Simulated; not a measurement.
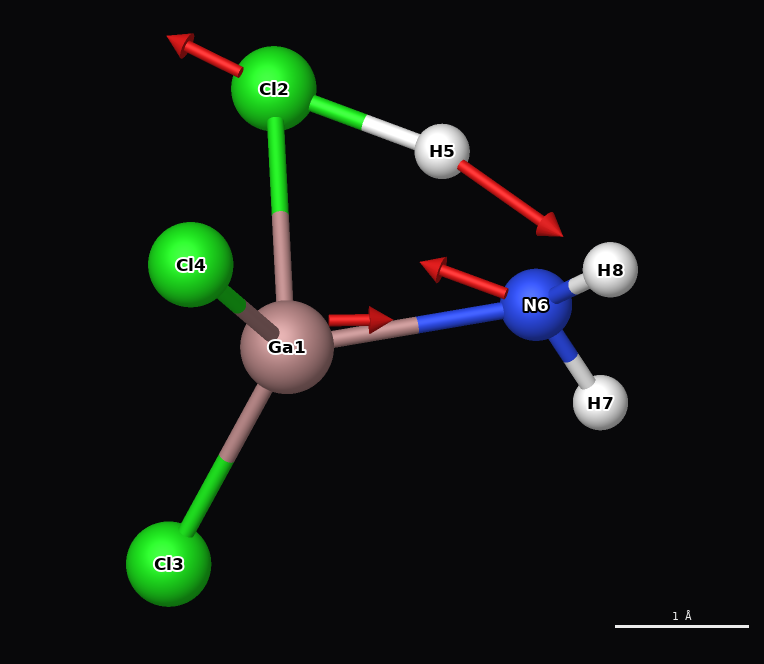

Arrows show the forces on the atoms, 0.8 Å of arrow for 1 eV/Å; forces under a tenth of the largest aren't drawn. Level of theory: PBE0-D4/def2-SVP.

On which atom is the force largest, and how large is it?

Answer. On H5: 1.28 eV/Å.

Along which bond is the force strongest?

Answer. Cl2–H5, now 1.391 Å: the forces push its atoms apart, so a first step downhill lengthens it.

List the force components in the frame of the picture (x right, y up, z towards the viewer), in eV/Å.

| atom | Fx | Fy | Fz |
| --- | --- | --- | --- |
| Ga1 | 0.61 | 0.01 | −0.04 |
| Cl2 | −0.71 | 0.35 | −0.23 |
| Cl3 | 0.01 | 0.01 | 0.01 |
| Cl4 | 0.00 | −0.01 | −0.01 |
| H5 | 0.97 | −0.68 | 0.47 |
| N6 | −0.82 | 0.30 | −0.19 |
| H7 | −0.03 | 0.01 | −0.01 |
| H8 | −0.03 | 0.02 | 0.00 |

Timing: the PBE0-D4/def2-SVP run behind this (8 atoms in its input) took 37 s on 8 threads of Arm Neoverse V1. Launch command: `dft run in.yaml --threads 8 --pin off --events-out ev --progress --plain --max-ram 19148MiB`. The host was shared, and the program was a development build.
